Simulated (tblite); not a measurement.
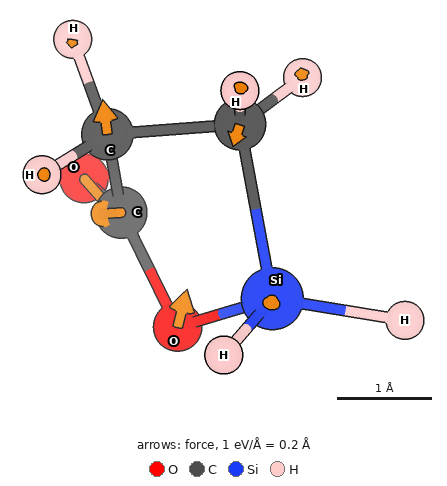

Starting geometry of C$_{3}$H$_{6}$O$_{2}$Si with the computed forces as orange arrows. A ball-and-stick model, seen from a free direction.

Computed with tblite 0.8.0, GFN2-xTB geometry optimisation, gas phase. 

Is this structure relaxed? If not, where do the atoms go?

It isn't relaxed: the largest force vector, on an O atom, is 4.78 eV/Å. The final displacements have little in common with the starting forces (cosine between the two patterns 0.22). The largest move after the best rigid fit is that of an O atom, 0.70 Å. By element the largest moves are O 0.70 Å, H 0.58 Å, C 0.24 Å, Si 0.11 Å. Some distances before and after: O–Si 1.747 → 1.653 Å, C–O 1.258 → 1.195 Å, C–O 1.395 → 1.340 Å, C–C 1.485 → 1.518 Å. Among the angles between lasting bonds that change: C–O–Si 106.3° → 117.5°, H–C–H 117.2° → 106.8°, C–C–Si 94.6° → 102.8°. Groups turn about C–C by about 35°, C–C by about 25°, C–O by about 25°. After 65 geometry steps the energy has fallen by 0.769 eV. The run took 0.33 s on 1 thread of Arm Neoverse V1, on a shared host.
